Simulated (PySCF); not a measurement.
# Single-point calculation of BHS

System: BHS (hydrogen boron sulfide).
Method: CCSD(T)/pob-TZVP, RHF (PySCF 2.14.0).

The geometry was optimised with TPSS0/6-31G**.

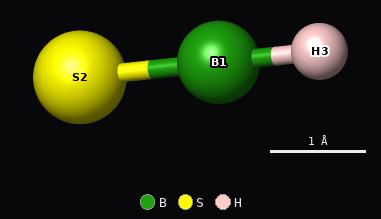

Figure 1. The structure (ball-and-stick view, seen at a tilt; atoms are numbered from 1 in the order of the input).

### Summary

| quantity | value |
| --- | --- |
| outcome | converged |
| total energy | −422.993844 hartree |
| SCF energy | −422.653666 hartree |
| correlation energy | −0.340178 hartree |
| (T) correction | −0.011276 hartree |
| basis functions | 46 |
| T1 diagnostic | 0.016 |
| HOMO of the SCF reference | −10.42 eV |
| LUMO of the SCF reference | 4.38 eV |
| hardware | 1 thread of Arm Neoverse V2, 24 GiB of memory available, shared host |
| wall time | 3.3 s |
| peak memory | 0.16 GiB |

### Input (input.py)
```python
# hydrogen boron sulfide
from pyscf import gto, cc

mol = gto.M(
    atom=[
    ('B', (0.031889, -0.069959, 0.046253)),
    ('S', (0.333410, 0.231281, -1.505717)),
    ('H', (-0.187421, -0.288913, 1.174496)),
],
    basis='pob-tzvp',
    max_memory=1860,
    verbose=3,
)

hf = mol.RHF()
hf.kernel()

mycc = cc.CCSD(hf)
mycc.kernel()
e_t = mycc.ccsd_t()
energy = mycc.e_tot + e_t
print('E = %.10f Eh' % energy)
```

Launched with:
```bash
OMP_NUM_THREADS=1 python input.py
```

### Output
```
converged SCF energy = -422.653666010067
E(CCSD) = -422.9825676244886  E_corr = -0.3289016144216425
CCSD(T) correction = -0.0112760818687756
E = -422.9938437064 Eh
```

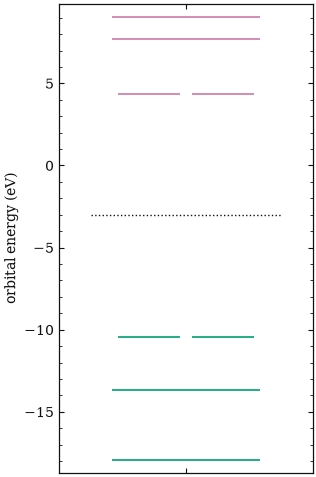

Figure 2. Orbital energies near the frontier (SCF reference); the dotted line parts filled from empty levels, and levels within 0.02 eV of each other stand side by side. Highest filled −10.42 eV, lowest empty 4.38 eV, 14.80 eV apart.
